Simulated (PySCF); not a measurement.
```xyz
19
charge 0, multiplicity 1
Si    2.7320   -0.2391   -0.6490
O     1.1703   -0.4627   -0.4234
Si   -0.2590    0.3638   -0.6465
Si    0.4114    2.5572   -0.3558
C    -1.4116   -0.2456    0.6514
C    -2.5930   -1.0831    0.4481
C    -1.3768   -1.7746    0.7795
H     3.0455   -0.2490   -2.0878
H     3.2447    1.0506   -0.1936
H     3.5419   -1.4266   -0.2000
H    -0.9032   -0.2329   -1.9556
H     1.7470    2.5362    0.2948
H    -0.4843    3.5064    0.2362
H     0.8216    3.1251   -1.6692
H    -1.3110    0.2119    1.6228
H    -2.8875   -1.2167   -0.5283
H    -3.3942   -0.9881    1.1725
H    -0.8705   -2.3855    0.1092
H    -1.2851   -2.0758    1.8617
```

Geometry: a frame of a GFN2-xTB molecular-dynamics simulation, not a minimum.

Describe the molecule in this file.

Formula C3H12OSi3. SMILES: `[SiH3]O[Si@H]([SiH3])C1CC1`. Independent rings (smallest set): 1 of 3 members. Among its groups: Si–H bond, Si–O bond. Coordination, clear cases only: 2 Si tetrahedral; 1 O bent.

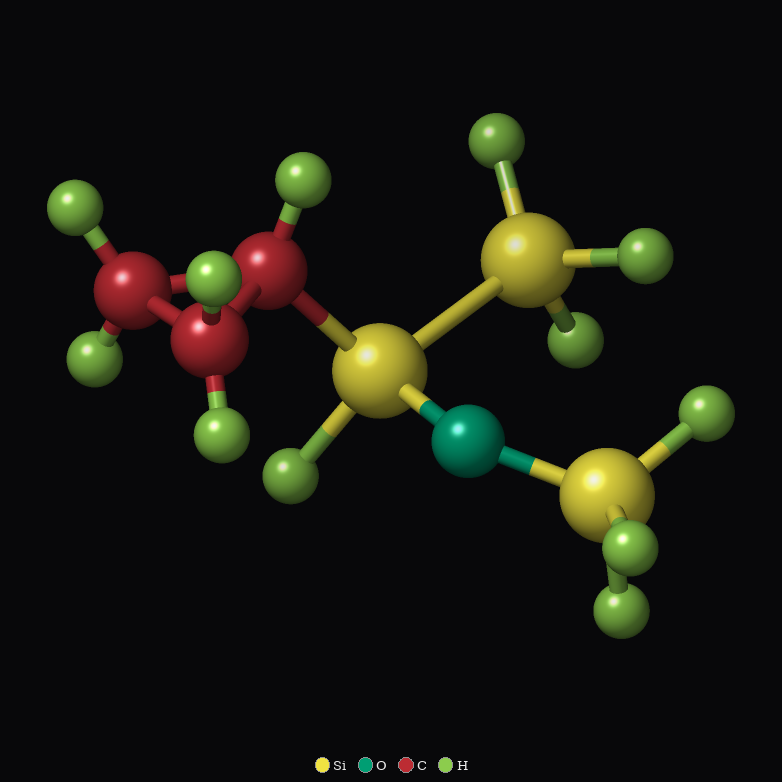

The PBE0/pcSseg-1 NMR shielding run behind this (19 atoms in its input) took 82 s on one thread (processor not recorded).
